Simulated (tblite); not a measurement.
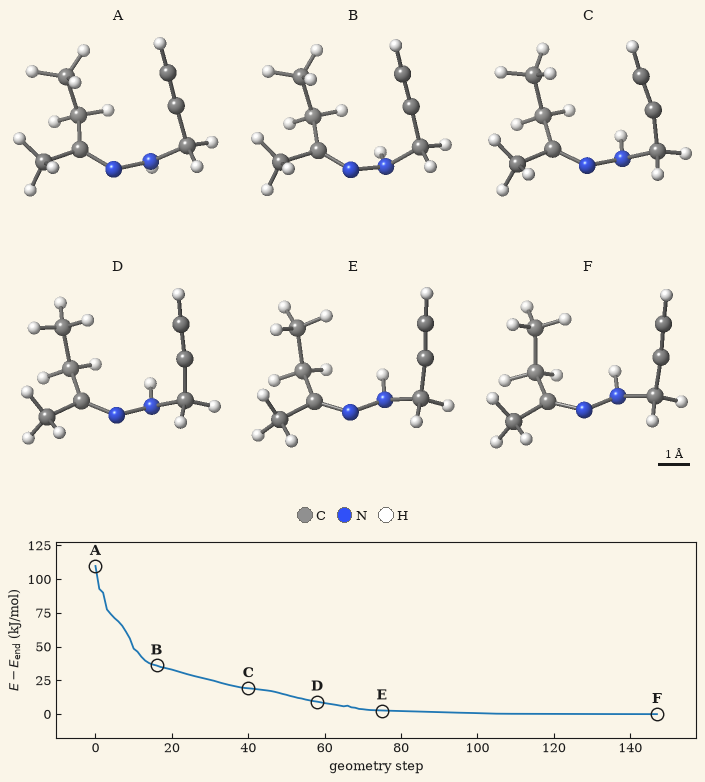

Frames of a relaxation of C₇H₁₂N₂, marked on the history of the run. Style: ball-and-stick. Shown face on.

These are results of tblite 0.8.0, GFN2-xTB geometry optimisation, gas phase, not measurements. 

### Describe the path.

The atom that moves furthest after the best rigid fit is an H atom (1.65 Å). Largest moves by element: H 1.65 Å, C 0.91 Å, N 0.55 Å. Some distances before and after: N–N 1.410 → 1.348 Å, C–H 1.140 → 1.086 Å, C–C 1.486 → 1.514 Å, C–H 1.074 → 1.049 Å. Among the angles between lasting bonds that change: C–N–N 121.7° → 114.6°, C–N–H 119.7° → 113.7°, C–C–C 122.6° → 116.6°. Among other motions, groups turn about C–C by about 40°, C–C by about 35°, C–C by about 35°. Over 147 geometry steps the energy falls by 109.8 kJ/mol. From step 0 to 16: an H atom moves most (0.56 Å), energy −73.7 kJ/mol. From step 16 to 40: an H atom moves most (0.57 Å), energy −16.9 kJ/mol. From step 40 to 58: an H atom moves most (0.60 Å), energy −9.90 kJ/mol. From step 58 to 75: an H atom moves most (0.49 Å), energy −6.58 kJ/mol. From step 75 to 147: an H atom moves most (0.30 Å), energy −2.69 kJ/mol.

Time and hardware: the GFN2-xTB geometry optimisation behind this (21 atoms in its input) needed 1.1 s on one thread of Arm Neoverse V1, with a peak memory of 0.18 GiB. The host was shared with other jobs, which can slow a run.
